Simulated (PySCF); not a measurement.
**CHBrF2 (bromodifluoromethane) at 6 levels**

Aim: a comparison of 6 runs (B3LYP/aug-cc-pVDZ, PBE/aug-cc-pVDZ, TPSS/aug-cc-pVDZ, r2SCAN/aug-cc-pVDZ, wB97X/aug-cc-pVDZ, CCSD(T)/aug-cc-pVDZ) of CHBrF2 (bromodifluoromethane). The job is set up through a Python script.

The calculation is run with PySCF 2.14.0.

### 1 The system as given

CHBrF2: 5 atoms, total charge 0, spin state singlet. SMILES: `FC(F)Br`. The C2–F3 distance was set to 1.998 Å, away from the relaxed value. At this shape a bond of the SMILES string is far longer than usual.

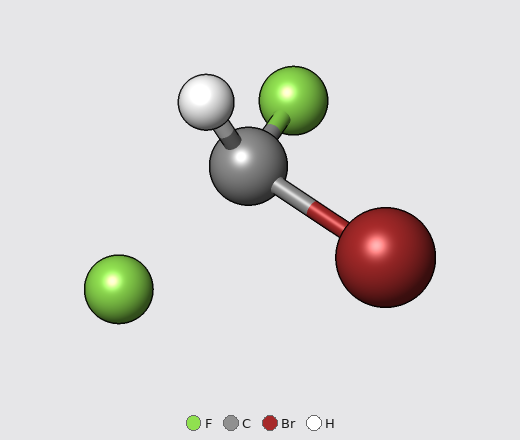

The structure, seen from a chosen angle (fluorine green, carbon grey, bromine red, hydrogen white).

### 2 A single-point energy at B3LYP/aug-cc-pVDZ (run 1)

The input, input.py:

```python
from pyscf import gto, dft

mol = gto.M(
    atom='''
F   -0.108716  -0.237314   1.663856
C   -0.141296   0.405766   0.497696
F    0.707870  -0.753840  -0.890480
Br  -1.978426   0.776286   0.006046
H    0.388344   1.355236   0.573786
''',
    basis='aug-cc-pvdz',
    max_memory=1860,
    charge=0,
    verbose=3,
)

myscf = dft.RKS(mol, xc='b3lyp')
myscf.grids.level = 5
myscf.conv_tol = 1e-10
myscf.kernel()
if not myscf.converged:
    myscf = myscf.newton().run(myscf.mo_coeff, myscf.mo_occ)

energy = myscf.e_tot
print('E(%s) = %.9f' % ('B3LYP', energy))
```

The run is started by

```
$ OMP_NUM_THREADS=1 python input.py
```

What it wrote:

```text
converged SCF energy = -2812.48323462927
E(B3LYP) = -2812.483234629
```

Run time: 27 s. Hardware: 1 thread of Arm Neoverse V1, shared host; peak memory 0.62 GiB.

### 3 A single-point energy at PBE/aug-cc-pVDZ (run 2)

The input, mol.xyz:

```xyz
5

F     -0.108716    -0.237314     1.663856
C     -0.141296     0.405766     0.497696
F      0.707870    -0.753840    -0.890480
Br    -1.978426     0.776286     0.006046
H      0.388344     1.355236     0.573786
```

The input, calc.py:

```python
from pyscf import gto, dft

mol = gto.M(
    atom='mol.xyz',
    verbose=3,
    charge=0,
    basis='aug-cc-pvdz',
    max_memory=1860,
    spin=0,
)

mf = dft.RKS(mol)
mf.xc = 'pbe'
mf.conv_tol = 1e-10
mf.grids.level = 5
mf.kernel()
if not mf.converged:
    mf = mf.newton().run(mf.mo_coeff, mf.mo_occ)

e_tot = mf.e_tot
print('E = %.10f Eh' % e_tot)
```

The run is started by

```
$ OMP_NUM_THREADS=1 python calc.py
```

What it wrote:

```text
converged SCF energy = -2811.84973411146
E = -2811.8497341115 Eh
```

It took 28 s on 1 thread of Arm Neoverse V1, shared host; peak memory 0.62 GiB.

Runs 3 to 4 aren't shown in full; the table further down has their settings and results.

### 4 The energy at wB97X/aug-cc-pVDZ (run 5)

The input, input.py:

```python
from pyscf import gto, dft

mol = gto.M(
    atom=[
    ('F', (-0.108716, -0.237314, 1.663856)),
    ('C', (-0.141296, 0.405766, 0.497696)),
    ('F', (0.707870, -0.753840, -0.890480)),
    ('Br', (-1.978426, 0.776286, 0.006046)),
    ('H', (0.388344, 1.355236, 0.573786)),
],
    basis='aug-cc-pvdz',
    verbose=3,
    max_memory=1860,
)

myscf = dft.RKS(mol, xc='wb97x')
myscf.grids.level = 5
myscf.conv_tol = 1e-10
myscf.kernel()
if not myscf.converged:
    myscf = myscf.newton().run(myscf.mo_coeff, myscf.mo_occ)

energy = myscf.e_tot
print('E(%s) = %.9f' % ('WB97X', energy))
```

The run is started by

```
$ OMP_NUM_THREADS=1 python input.py
```

What it wrote:

```text
converged SCF energy = -2812.419957226
E(WB97X) = -2812.419957226
```

Run time: 50 s. Hardware: 1 thread of Arm Neoverse V1, shared host; peak memory 0.62 GiB.

### 5 A single-point energy at CCSD(T)/aug-cc-pVDZ (run 6)

The input, run.py:

```python
from pyscf import gto, scf, cc

system = gto.M(
    atom='''
F       -0.108716      -0.237314       1.663856
C       -0.141296       0.405766       0.497696
F        0.707870      -0.753840      -0.890480
Br      -1.978426       0.776286       0.006046
H        0.388344       1.355236       0.573786
''',
    verbose=4,
    max_memory=1860,
    basis='aug-cc-pvdz',
)

hf = scf.RHF(system)
hf.conv_tol = 1e-10
hf.kernel()
if not hf.converged:
    hf = hf.newton().run(hf.mo_coeff, hf.mo_occ)

mycc = cc.CCSD(hf, frozen=12)
mycc.kernel()
e_t = mycc.ccsd_t()
energy = mycc.e_tot + e_t
print('E = %.10f Eh' % energy)
```

The run is started by

```
$ OMP_NUM_THREADS=1 python run.py
```

What it wrote:

```text
PySCF version 2.14.0

[INPUT] num. atoms = 5
[INPUT] num. electrons = 60
[INPUT] charge = 0
[INPUT] spin (= nelec alpha-beta = 2S) = 0
[INPUT] symmetry False subgroup None
[INPUT] Mole.unit = angstrom
[INPUT] Symbol           X                Y                Z      unit          X                Y                Z       unit  Magmom
[INPUT]  1 F     -0.108716000000  -0.237314000000   1.663856000000 AA   -0.205443465358  -0.448458465525   3.144232150714 Bohr   0.0
[INPUT]  2 C     -0.141296000000   0.405766000000   0.497696000000 AA   -0.267010742497   0.766786610660   0.940509133292 Bohr   0.0
[INPUT]  3 F      0.707870000000  -0.753840000000  -0.890480000000 AA    1.337680431796  -1.424551141742  -1.682763319403 Bohr   0.0
[INPUT]  4 Br    -1.978426000000   0.776286000000   0.006046000000 AA   -3.738683297719   1.466967934334   0.011425284149 Bohr   0.0
[INPUT]  5 H      0.388344000000   1.355236000000   0.573786000000 AA    0.733863802118   2.561024874151   1.084298394110 Bohr   0.0

[... 54 lines left out ...]
converged SCF energy = -2809.60418090604
[... 12 lines left out ...]
Init t2, MP2 energy = -2810.3274599074  E_corr(MP2) -0.723279001358276
[... 17 lines left out ...]
CCSD converged
[... 2 lines left out ...]
E = -2810.3690594392 Eh
```

Wall time 3.6 min (1 thread of Arm Neoverse V1, shared host); peak memory 1 GiB.

### 6 The series

| run | level | integration grid | frozen core orbitals | energy (Eh) | dipole moment (D) of the reference | HOMO energy (eV) | LUMO energy (eV) | wall time |
| --- | --- | --- | --- | --- | --- | --- | --- | --- |
| 1 | B3LYP/aug-cc-pVDZ | 5 | – | -2812.483235 | 3.85 | -9.27 | -4.04 | 27 s |
| 2 | PBE/aug-cc-pVDZ | 5 | – | -2811.849734 | 3.69 | -7.80 | -4.69 | 28 s |
| 3 | TPSS/aug-cc-pVDZ | 5 | – | -2812.398041 | 3.67 | -7.93 | -4.60 | 58 s |
| 4 | r2SCAN/aug-cc-pVDZ | 5 | – | -2812.338407 | 3.73 | -8.25 | -4.61 | 54 s |
| 5 | wB97X/aug-cc-pVDZ | 5 | – | -2812.419957 | 3.92 | -11.86 | -1.53 | 50 s |
| 6 | CCSD(T)/aug-cc-pVDZ | – | 12 | -2810.369059 | 4.51 | -12.71 | 0.21 | 3.6 min |

### 7 Results

| quantity | value |
| --- | --- |
| run 6: total energy | -2810.36906 Eh |
| run 6: dipole moment (Hartree–Fock density) | 4.51 D |
| run 6: HOMO energy (Hartree–Fock orbitals) | -12.71 eV |
| run 6: LUMO energy (Hartree–Fock orbitals) | 0.21 eV |
| run 6: HOMO–LUMO gap (Hartree–Fock orbitals) | 12.92 eV |
| run 6: correlation energy (12 core orbitals frozen) | -764.9 mEh |
| run 6: (T) correction | -29.04 mEh |
| run 6: T1 diagnostic | 0.019 |

In words: Over runs 1, 2, 3, 4, 5 the dipole moment (its size) runs from 3.67 D (TPSS/aug-cc-pVDZ) to 3.92 D (wB97X/aug-cc-pVDZ). Over runs 1, 2, 3, 4, 5 the HOMO–LUMO gap runs from 3.11 eV (PBE/aug-cc-pVDZ) to 10.34 eV (wB97X/aug-cc-pVDZ). Totals of different functionals can't be ranked against each other. All runs together took 7.2 min, the longest 3.6 min.
